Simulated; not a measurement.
## Geometry relaxation of YbB₆

The run: geometry relaxation of YbB₆ (Pm-3m, 7 atoms in the cell). Method and program: DFT PBE, scalar-relativistic, plane waves, PAW, no spin polarisation.

Figures and captions count atoms from 1; the log counts them from 0 in places.

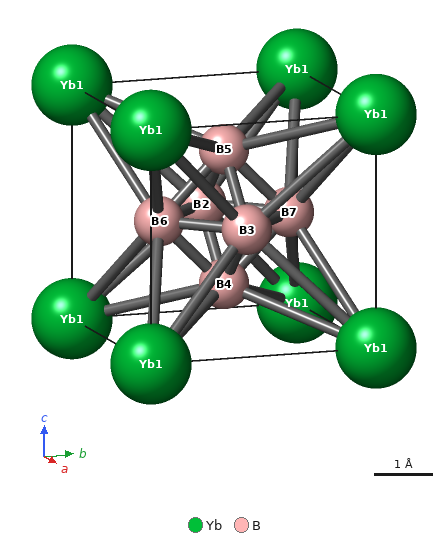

*The starting structure (ball-and-stick view of the cell of the calculation, seen slightly off an axis; atoms are numbered from 1 in the order of the input).*

The input
```yaml
crystal:
  lattice:
    - [4.144399471, 0.0, 0.0]
    - [0.0, 4.144399471, 0.0]
    - [0.0, 0.0, 4.144399471]
  atoms:
    - { symbol: Yb, position: [0.0, 0.0, 0.0] }
    - { symbol: B, position: [0.2117, 0.5, 0.5] }
    - { symbol: B, position: [0.7883, 0.5, 0.5] }
    - { symbol: B, position: [0.5, 0.5, 0.2117] }
    - { symbol: B, position: [0.5, 0.5, 0.7883] }
    - { symbol: B, position: [0.5, 0.2117, 0.5] }
    - { symbol: B, position: [0.5, 0.7883, 0.5] }
basis:
  ecutwfc: 420
  ecutrho_ratio: 4
kpoints:
  mp_grid: { grid: [8, 8, 8] }
hamiltonian:
  xc: pbe
scf:
  occupations: { method: gaussian, width: 0.05 }
output:
  forces: true
  stress: true
  eigenvalues: true
relax:
  f_tol: 0.02
  max_steps: 40
```

Run on 8 threads of Arm Neoverse N1, 60 GiB of memory available, shared host.

Command:
```bash
dft run input.yaml --threads 8 --pin off --max-ram 16384MiB --backend cpu --events-out ev --progress --plain --runs-dir out
```

What the program printed
```
Warning: output.stress: scf.convergence.dr2_threshold = 1e-7 eV (the SCF's general default) is looser than the 7e-10 eV advised for a printed stress (1e-10 eV for each atom of the cell: 7). What an SCF threshold leaves in a stress goes as its square root, and in the free energy as the threshold itself, and one threshold admits the most on a small cell: of the crystals measured, under no hybrid functional and no lock of the moments, on runs that ended without the residual-converged pass, on stresses that held no estimate of that error, the worst erred by over 100 MPa in a component at 1e-7 eV an atom and by under 5 at 1e-10. Every solve of this run answers to scf.convergence.dr2_threshold, and the tensor of one is reported: a single SCF on the reported geometry and on this run's grids (its basis.xc_grid and basis.ecutrho_ratio typed), with scf.convergence.dr2_threshold at 7e-10 eV or tighter, prints it and tightens no other solve. Else set scf.convergence.dr2_threshold to 7e-10 eV or tighter. The threshold is an SCF's pass mark: one that does not reach it within its budget of iterations ends unconverged, or closes short of it on a stop that the run arms, and scf.convergence.dr2_threshold's page says what that costs each kind of run
Engine: dft, aarch64-unknown-linux-gnu
Pseudopotentials: kind: paw
Pseudopotential: Yb, paw, valence charge 24, recommended cutoff 420 eV (normal), Yb.paw
Pseudopotential: B, paw, valence charge 3, recommended cutoff 420 eV (normal), B.paw
Functional definition: PBE
  parameter kappa = 0.804
  parameter beta = 0.06672455060314922
  exchange = pbe_x(kappa = kappa, mu = beta*pi^2/3)
  correlation = pbe_c(beta = beta)
Crystal: 7 atoms, lattice volume = 71.184 Å³
Basis set: ecut = 420 eV, 1357 PW (Γ), exchange–correlation on 60×60×60 points (8 copies of the dense FFT grid, shifted against one another)
Bands: 28, of which v1, the nominal top of the filled ones, is band 21 counted from 1 (20 counted from 0)
Symmetry: 48 space group operations
Space group: Pm-3m (ITA 221), of the structure as read, at distance tolerance 4.1e-5 Å
k-points: 35 of 512
Non-local potential: Yb, projectors of the file, l = 0: 3, l = 1: 2, l = 2: 2, l = 3: 3
Non-local potential: B, projectors of the file, l = 0: 2, l = 1: 2, l = 2: 1
PAW form: soft (Blöchl's): semilocal exchange-correlation on the pseudo side does not see the compensation charge
PAW one-centre angular grid: Yb, 590 points (default); XC on 64 Gauss nodes
PAW one-centre angular grid: B, 110 points (default); XC on 64 Gauss nodes
Initial density: superposition of atomic densities (neutral atoms: chi_scale 0, normalization atom), corrected by the library's trained network
Initial wavefunctions: pseudopotential atomic-orbital guess
Functional: x = pbe(κ = 0.804, μ = 0.2195149727645171), c = pbe(β = 0.06672455060314922)
SCF iter   1: F=—  HF=-14732.989492 eV  |F-HF|=—  |Δ(HF+E_count)|=         —  Δρ=1.61e-2  dr2=1.77e-1  ethr=1.77e-3  ⟨swp⟩=6.5  Hψ=4797  notcnv=0  defer=4
preconditioner: auto → Resta (q_TF=auto, 2.499 Å⁻¹)  ε∞=7.4  [insulator: Δε(μ)=0.052 eV  Ē_g=11.043 eV  σ=0.050 eV  W_gap=0.54  n_scr=18 (ndim 8)  ℏωp=27.8 eV  f_vac=0.000  D(μ)=0.53/eV (n_scr^D=0)  ε∞_Penn≈7.4]
SCF iter   2: F=—  HF=-14732.970147 eV  |F-HF|=—  |Δ(HF+E_count)|=   1.93e-2  Δρ=5.06e-3  dr2=2.40e-2  ethr=4.22e-4  ⟨swp⟩=2.1  Hψ=1838  notcnv=0  defer=27
preconditioner: auto → Kerker (q_TF=auto, 2.499 Å⁻¹)  [metal: Δε(μ)=0.046 eV  Ē_g=10.969 eV  σ=0.050 eV  W_gap=0.45  n_scr=18 (ndim 8)  ℏωp=27.8 eV  f_vac=0.000  D(μ)=1.09/eV (n_scr^D=6)]
SCF iter   3: F=—  HF=-14732.966333 eV  |F-HF|=—  |Δ(HF+E_count)|=   3.81e-3  Δρ=2.35e-3  dr2=7.17e-3  ethr=5.71e-5  ⟨swp⟩=1.5  Hψ=1051  notcnv=0  defer=52
SCF iter   4: F=—  HF=-14732.965180 eV  |F-HF|=—  |Δ(HF+E_count)|=   1.15e-3  Δρ=5.30e-4  dr2=3.52e-4  ethr=1.71e-5  ⟨swp⟩=2.1  Hψ=1308  notcnv=0  defer=52
SCF iter   5: F=—  HF=-14732.965401 eV  |F-HF|=—  |Δ(HF+E_count)|=   2.21e-4  Δρ=1.76e-4  dr2=2.44e-5  ethr=8.38e-7  ⟨swp⟩=2.2  Hψ=1577  notcnv=0  defer=54
SCF iter   6: F=-14732.965411 eV  HF=-14732.965412 eV  |F-HF|=7.87e-7  |Δ(HF+E_count)|=   1.01e-5  Δρ=6.02e-5  dr2=1.89e-6  ethr=2.38e-8  ⟨swp⟩=11.1  Hψ=5498  notcnv=0
SCF 1 converged in 6 iterations: F = -14732.965411 eV  dr2 = 1.89e-6
  greatest PAW one-centre occupation: 0.996 electrons in one spin orbital (limit 2), on the Yb atom at site 0 (counted from 0), in its partial waves of l = 0
relax step   1: F+E_penalty+E_count = -14732.96541072 eV  Δ(F+E_penalty+E_count) = +0.000e0 eV  max|allowed force component| = 2.871e0 eV/Å  Δτ_max = 0.0000 Å  (6 SCF iters, dr2 threshold 1.00e-5 eV, accepted)
Initial density: handed on by an earlier stage of this run
Initial wavefunctions: those handed on with the density
iter 1 solved again at ethr=1.97e-4 eV; its pass at ethr=3.10e-3 eV (dr2=8.27e-2 eV) is discarded
SCF iter   1: F=—  HF=-14733.263535 eV  |F-HF|=—  |Δ(HF+E_count)|=         —  Δρ=8.69e-3  dr2=8.74e-2  ethr=1.97e-4  ⟨swp⟩=1.2  Hψ=3118  notcnv=0  defer=66
preconditioner: auto → Resta (q_TF=auto, 2.499 Å⁻¹)  ε∞=7.5  [insulator: Δε(μ)=0.068 eV  Ē_g=10.882 eV  σ=0.050 eV  W_gap=0.65  n_scr=18 (ndim 8)  ℏωp=27.8 eV  f_vac=0.000  D(μ)=1.47/eV (n_scr^D=6)  ε∞_Penn≈7.5]
SCF iter   2: F=—  HF=-14733.239727 eV  |F-HF|=—  |Δ(HF+E_count)|=   2.38e-2  Δρ=4.11e-3  dr2=2.12e-2  ethr=1.97e-4  ⟨swp⟩=2.2  Hψ=1476  notcnv=0  defer=66
SCF iter   3: F=—  HF=-14733.232394 eV  |F-HF|=—  |Δ(HF+E_count)|=   7.33e-3  Δρ=4.58e-4  dr2=1.89e-4  ethr=5.04e-5  ⟨swp⟩=2.0  Hψ=1596  notcnv=0  defer=66
SCF iter   4: F=—  HF=-14733.232345 eV  |F-HF|=—  |Δ(HF+E_count)|=   4.92e-5  Δρ=2.11e-4  dr2=3.04e-5  ethr=4.51e-7  ⟨swp⟩=2.0  Hψ=1650  notcnv=0  defer=66
iter 5 did not close the SCF: its close was put off for the readings that it lacked (scf_convergence_deferred on its scf_iter line)
SCF iter   5: F=-14733.232323 eV  HF=-14733.232341 eV  |F-HF|=1.81e-5  |Δ(HF+E_count)|=   4.19e-6  Δρ=5.67e-5  dr2=3.26e-6  ethr=7.25e-8  ⟨swp⟩=2.0  Hψ=1653  notcnv=0  defer=66
SCF iter   6: F=-14733.232339 eV  HF=-14733.232342 eV  |F-HF|=2.19e-6  |Δ(HF+E_count)|=   8.77e-7  Δρ=1.74e-5  dr2=4.74e-7  ethr=7.77e-9  ⟨swp⟩=8.9  Hψ=5310  notcnv=0
SCF 2 converged in 6 iterations: F = -14733.232339 eV  dr2 = 4.74e-7
relax step   2: F+E_penalty+E_count = -14733.23233937 eV  Δ(F+E_penalty+E_count) = -2.669e-1 eV  max|allowed force component| = 1.611e0 eV/Å  Δτ_max = 0.0199 Å  (6 SCF iters, dr2 threshold 1.00e-4 eV, accepted)
iter 1 solved again at ethr=3.31e-4 eV; its pass at ethr=3.10e-3 eV (dr2=1.39e-1 eV) is discarded
SCF iter   1: F=—  HF=-14733.404931 eV  |F-HF|=—  |Δ(HF+E_count)|=         —  Δρ=1.11e-2  dr2=1.38e-1  ethr=3.31e-4  ⟨swp⟩=1.2  Hψ=3638  notcnv=0  defer=66
preconditioner: auto → Resta (q_TF=auto, 2.499 Å⁻¹)  ε∞=7.6  [insulator: Δε(μ)=0.118 eV  Ē_g=10.842 eV  σ=0.050 eV  W_gap=0.58  n_scr=18 (ndim 8)  ℏωp=27.8 eV  f_vac=0.000  D(μ)=1.77/eV (n_scr^D=6)  ε∞_Penn≈7.6]
SCF iter   2: F=—  HF=-14733.367433 eV  |F-HF|=—  |Δ(HF+E_count)|=   3.75e-2  Δρ=5.23e-3  dr2=3.33e-2  ethr=3.30e-4  ⟨swp⟩=2.6  Hψ=1464  notcnv=0  defer=66
preconditioner: auto → Kerker (q_TF=auto, 2.499 Å⁻¹)  [metal: Δε(μ)=0.041 eV  Ē_g=10.860 eV  σ=0.050 eV  W_gap=0.41  n_scr=18 (ndim 8)  ℏωp=27.8 eV  f_vac=0.000  D(μ)=1.52/eV (n_scr^D=6)]
SCF iter   3: F=—  HF=-14733.355763 eV  |F-HF|=—  |Δ(HF+E_count)|=   1.17e-2  Δρ=7.47e-4  dr2=5.02e-4  ethr=7.93e-5  ⟨swp⟩=2.0  Hψ=1630  notcnv=0  defer=66
SCF iter   4: F=—  HF=-14733.355687 eV  |F-HF|=—  |Δ(HF+E_count)|=   7.64e-5  Δρ=2.40e-4  dr2=3.15e-5  ethr=1.20e-6  ⟨swp⟩=2.4  Hψ=1737  notcnv=0  defer=66
SCF iter   5: F=—  HF=-14733.355681 eV  |F-HF|=—  |Δ(HF+E_count)|=   5.69e-6  Δρ=1.52e-4  dr2=2.59e-5  ethr=7.49e-8  ⟨swp⟩=2.2  Hψ=1658  notcnv=0  defer=66
SCF iter   6: F=-14733.355674 eV  HF=-14733.355688 eV  |F-HF|=1.43e-5  |Δ(HF+E_count)|=   7.67e-6  Δρ=6.01e-5  dr2=4.76e-6  ethr=6.17e-8  ⟨swp⟩=10.7  Hψ=5017  notcnv=0
SCF 3 converged in 6 iterations: F = -14733.355674 eV  dr2 = 4.76e-6
relax step   3: F+E_penalty+E_count = -14733.35567423 eV  Δ(F+E_penalty+E_count) = -1.233e-1 eV  max|allowed force component| = 1.629e-2 eV/Å  Δτ_max = 0.0258 Å  (6 SCF iters, dr2 threshold 1.00e-4 eV, accepted)
iter 1 solved again at ethr=1.13e-8 eV; its pass at ethr=3.10e-3 eV (dr2=4.74e-6 eV) is discarded
SCF iter   1: F=—  HF=-14733.355680 eV  |F-HF|=—  |Δ(HF+E_count)|=         —  Δρ=6.00e-5  dr2=4.75e-6  ethr=1.13e-8  ⟨swp⟩=1.0  Hψ=2800  notcnv=0
preconditioner: auto → Kerker (q_TF=auto, 2.499 Å⁻¹)  [metal: Δε(μ)=0.048 eV  Ē_g=10.882 eV  σ=0.050 eV  W_gap=0.48  n_scr=18 (ndim 8)  ℏωp=27.8 eV  f_vac=0.000  D(μ)=1.45/eV (n_scr^D=6)]
SCF iter   2: F=—  HF=-14733.355689 eV  |F-HF|=—  |Δ(HF+E_count)|=   9.25e-6  Δρ=2.31e-5  dr2=6.26e-7  ethr=1.13e-8  ⟨swp⟩=2.3  Hψ=1307  notcnv=0
SCF iter   3: F=—  HF=-14733.355689 eV  |F-HF|=—  |Δ(HF+E_count)|=   1.28e-9  Δρ=1.14e-5  dr2=1.18e-7  ethr=1.49e-9  ⟨swp⟩=2.1  Hψ=1523  notcnv=0
iter 4 did not close the SCF: its close was put off for the readings that it lacked (scf_convergence_deferred on its scf_iter line)
SCF iter   4: F=-14733.355689 eV  HF=-14733.355689 eV  |F-HF|=2.34e-8  |Δ(HF+E_count)|=   5.67e-9  Δρ=3.93e-6  dr2=1.62e-8  ethr=2.80e-10  ⟨swp⟩=2.0  Hψ=1651  notcnv=0
iter 5 did not close the SCF: its close was put off for the readings that it lacked (scf_convergence_deferred on its scf_iter line)
SCF iter   5: F=-14733.355689 eV  HF=-14733.355689 eV  |F-HF|=1.43e-8  |Δ(HF+E_count)|=   2.77e-9  Δρ=2.40e-6  dr2=8.55e-9  ethr=3.85e-11  ⟨swp⟩=2.0  Hψ=1651  notcnv=0
SCF iter   6: F=-14733.355689 eV  HF=-14733.355689 eV  |F-HF|=1.16e-9  |Δ(HF+E_count)|=   1.58e-9  Δρ=6.84e-7  dr2=7.34e-10  ethr=2.03e-11  ⟨swp⟩=4.3  Hψ=3971  notcnv=0
SCF 4 converged in 6 iterations: F = -14733.355689 eV  dr2 = 7.34e-10
relax step   4: F+E_penalty+E_count = -14733.35568930 eV  Δ(F+E_penalty+E_count) = -1.508e-5 eV  max|allowed force component| = 1.648e-2 eV/Å  Δτ_max = 0.0000 Å  (6 SCF iters, accepted)
```

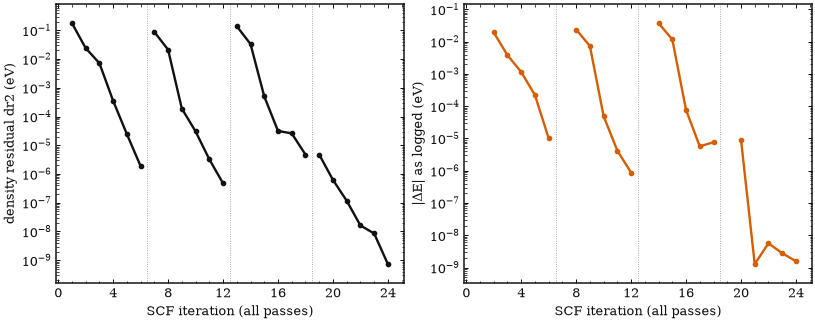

*Convergence of the self-consistent field: density residual dr2 and size of the energy change against the SCF iteration. The dotted lines part the SCF passes of the relaxation: geometry steps, rejected trials and re-solves on a re-selected basis.*

The passes take 6, 6, 6 and 6 iterations.

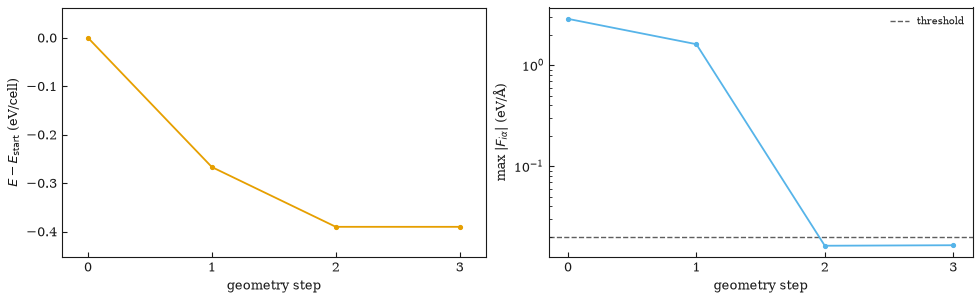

*Progress of the relaxation, step by step (the first geometry is step 0 here and step 1 in the log).*

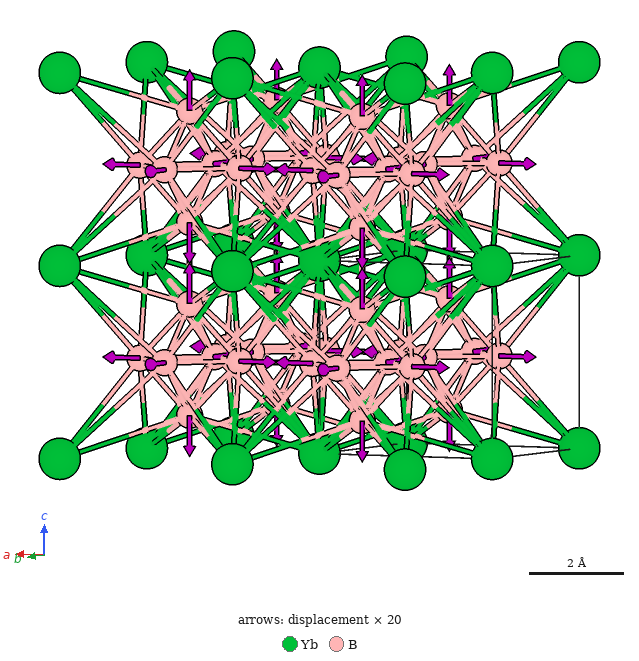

*The starting structure with the displacements as pink arrows, magnified 20 times (ball-and-stick view of the cell of the calculation, repeated 2 × 2 × 2, seen at an oblique angle).*

After 3 geometry steps the energy has fallen by 0.390 eV per cell of the calculation. Largest force component: 2.9 eV/Å at the start, 0.016 eV/Å at the end. The largest moves, 0.046 Å, are those of B2, B3, B4, B5, B6 and B7. Yb stays in place. The cell stays as it was. Among the contacts that change: B2–B3 1.755 → 1.663 Å, B2–B4 1.690 → 1.754 Å, Yb1–B2 3.059 → 3.046 Å. The space group stays Pm-3m (No. 221). (Atoms are counted from 1 in the order of the input.)

```
SCF converged after 6 iterations
Free energy (F): -14733.355689 eV
Harris-Foulkes:  -14733.355689 eV  (|F-HF|=1.16e-9)
Internal energy: -14733.353871 eV  (E = F + TS)
E sigma→0 (E₀):  -14733.354780 eV
Entropy (-TS):   -0.001818 eV (-0.260 meV/atom)
Fermi energy:    11.135267 eV
--- Per-component energies (eV) ---
  E_band       = 96.548336
  E_kinetic    = 653.151129
  E_local      = -6526.297140  (includes V_loc(G=0)·N_el)
  E_nonlocal   = 619.579235
  E_hartree    = 2841.854482
  E_xc         = -358.728058
  E_vxc        = -435.520464  (∫ρ·V_xc dr)
  E_paw        = -7825.450631  (= ΣΔE_a)
  E_vpaw       = 101.928041  (= ΣTr[D̂ρ^β])
  E_aug_tail   = -0.000014  (compensation charges beyond the density's cutoff)
  E_ewald      = -4137.462873
  E_smearing   = -0.001818  (= −TS)
  E_closure    = 0.000000  (closes the sum)
  Σ components = -14733.355689   (vs F -14733.355689, Δ=0.00e0)
--- Forces (eV/Å), atoms counted from 1 ---
  atom   1  Yb     0.00000000     0.00000000     0.00000000
  atom   2  B      0.01647926     0.00000000    -0.00000000
  atom   3  B     -0.01647926    -0.00000000     0.00000000
  atom   4  B     -0.00000000    -0.00000000     0.01647926
  atom   5  B     -0.00000000     0.00000000    -0.01647926
  atom   6  B     -0.00000000     0.01647926     0.00000000
  atom   7  B      0.00000000    -0.01647926     0.00000000
  max |Σ_I F_I| component: 1.39e-17 eV/Å
--- Stress (GPa, compression-positive) ---
       -2.316370       0.000000       0.000000
        0.000000      -2.316370       0.000000
        0.000000       0.000000      -2.316370
  P = ⅓ Tr σ = -2.3164 GPa (-23.164 kbar)
--- Band table (eV; the first three rows and the last of 35) ---
  k-point 0: bands = ["-40.3607", "-12.7185", "-12.7185", "-12.7185", "-3.8339", "3.6047", "4.0459", "4.0459", "4.0459", "5.1711", "5.1711", "10.2533", "10.2533", "10.2533", "10.7855", "10.7855", "10.7855", "10.9105", "10.9452", "10.9452", "10.9452", "13.4944", "13.4944", "13.4944", "14.3031", "14.3031", "15.7817", "16.6694"]
  k-point 1: bands = ["-40.3605", "-12.7299", "-12.7172", "-12.7172", "-3.7753", "2.8698", "4.0887", "4.0887", "4.1869", "5.2245", "5.9485", "9.7725", "9.7725", "10.2711", "10.7731", "10.8625", "10.8625", "10.9370", "10.9517", "10.9635", "10.9635", "12.5148", "13.9165", "13.9165", "14.4514", "15.3911", "15.4297", "16.3060"]
  k-point 2: bands = ["-40.3601", "-12.7572", "-12.7142", "-12.7142", "-3.6234", "1.9328", "4.2006", "4.2006", "4.3352", "5.3636", "7.2209", "9.0074", "9.0074", "10.3082", "10.7036", "10.8998", "10.8998", "10.9162", "10.9868", "10.9868", "11.0695", "11.5095", "14.2831", "14.2831", "14.4636", "15.2397", "15.9246", "16.5632"]
  k-point 34: bands = ["-40.3573", "-12.7689", "-12.7689", "-12.7689", "-2.8796", "2.0346", "2.0346", "2.0346", "6.3212", "6.3212", "6.3212", "9.5112", "9.5112", "9.5112", "10.8843", "10.9021", "10.9021", "10.9021", "10.9073", "10.9073", "10.9073", "14.0018", "16.4159", "16.9040", "16.9040", "16.9060", "16.9060", "16.9060"]
--- Relaxed structure (4 steps of the walk, 4 accepted, 0 SCFs on fresh bases) ---
  F+E_penalty+E_count = -14733.35568930 eV   max|allowed force component| = 1.648e-2 eV/Å
  atoms:
    - { symbol: Yb, position: [2.3918315901670707e-19, 4.78366318033456e-19, 4.783663180334542e-19] }
    - { symbol: B, position: [0.20069169842258383, 0.5000000000000001, 0.5000000000000001] }
    - { symbol: B, position: [0.7993083015774163, 0.5000000000000001, 0.5000000000000001] }
    - { symbol: B, position: [0.5000000000000001, 0.5000000000000001, 0.20069169842258383] }
    - { symbol: B, position: [0.5000000000000001, 0.5000000000000001, 0.7993083015774163] }
    - { symbol: B, position: [0.5000000000000001, 0.20069169842258383, 0.5000000000000001] }
    - { symbol: B, position: [0.5000000000000001, 0.7993083015774163, 0.5000000000000001] }
```

Trajectory as extended XYZ (Å, eV, eV/Å), 4 frames, from step=1 to step=4
```
7
Lattice="4.1444 0.0000 0.0000 0.0000 4.1444 0.0000 0.0000 0.0000 4.1444" Properties=species:S:1:pos:R:3:forces:R:3 step=1 energy=-14732.96541
Yb    0.0000    0.0000    0.0000    0.0000   0.0000   0.0000
B     0.8774    2.0722    2.0722   -2.8708   0.0000   0.0000
B     3.2670    2.0722    2.0722    2.8708   0.0000   0.0000
B     2.0722    2.0722    0.8774    0.0000   0.0000  -2.8708
B     2.0722    2.0722    3.2670    0.0000   0.0000   2.8708
B     2.0722    0.8774    2.0722    0.0000  -2.8708   0.0000
B     2.0722    3.2670    2.0722    0.0000   2.8708   0.0000
7
Lattice="4.1444 0.0000 0.0000 0.0000 4.1444 0.0000 0.0000 0.0000 4.1444" Properties=species:S:1:pos:R:3:forces:R:3 step=2 energy=-14733.23234
Yb    0.0000    0.0000    0.0000    0.0000   0.0000   0.0000
B     0.8575    2.0722    2.0722   -1.6106   0.0000   0.0000
B     3.2869    2.0722    2.0722    1.6106   0.0000   0.0000
B     2.0722    2.0722    0.8575    0.0000   0.0000  -1.6106
B     2.0722    2.0722    3.2869    0.0000   0.0000   1.6106
B     2.0722    0.8575    2.0722    0.0000  -1.6106   0.0000
B     2.0722    3.2869    2.0722    0.0000   1.6106   0.0000
7
Lattice="4.1444 0.0000 0.0000 0.0000 4.1444 0.0000 0.0000 0.0000 4.1444" Properties=species:S:1:pos:R:3:forces:R:3 step=3 energy=-14733.35567
Yb    0.0000    0.0000    0.0000    0.0000   0.0000   0.0000
B     0.8317    2.0722    2.0722    0.0163   0.0000   0.0000
B     3.3127    2.0722    2.0722   -0.0163   0.0000   0.0000
B     2.0722    2.0722    0.8317    0.0000   0.0000   0.0163
B     2.0722    2.0722    3.3127    0.0000   0.0000  -0.0163
B     2.0722    0.8317    2.0722    0.0000   0.0163   0.0000
B     2.0722    3.3127    2.0722    0.0000  -0.0163   0.0000
7
Lattice="4.1444 0.0000 0.0000 0.0000 4.1444 0.0000 0.0000 0.0000 4.1444" Properties=species:S:1:pos:R:3:forces:R:3 step=4 energy=-14733.35569
Yb    0.0000    0.0000    0.0000    0.0000   0.0000   0.0000
B     0.8317    2.0722    2.0722    0.0165   0.0000   0.0000
B     3.3127    2.0722    2.0722   -0.0165   0.0000   0.0000
B     2.0722    2.0722    0.8317    0.0000   0.0000   0.0165
B     2.0722    2.0722    3.3127    0.0000   0.0000  -0.0165
B     2.0722    0.8317    2.0722    0.0000   0.0165   0.0000
B     2.0722    3.3127    2.0722    0.0000  -0.0165   0.0000
```

Key numbers

| quantity | value |
| --- | --- |
| outcome | converged |
| space group (tolerance 0.01 Å) | Pm-3m (221) |
| electrons treated | 42 |
| free energy | −14733.3557 eV |
| Fermi energy | 11.135 eV |
| gap on the k-point mesh | 0.05 eV |
| pressure | −2.32 GPa |
| final volume | 71.18 Å³ |
| largest force (length of the vector) at the end | 0.016 eV/Å |
| final cell | a = 4.144 Å, b = 4.144 Å, c = 4.144 Å, α = 90.00°, β = 90.00°, γ = 90.00° |
| wall time | 6.5 s (CPU time 38 s) |
| peak memory | 0.53 GiB |

Notes

Warnings of the run: the SCF threshold is looser than advised for the printed stress.
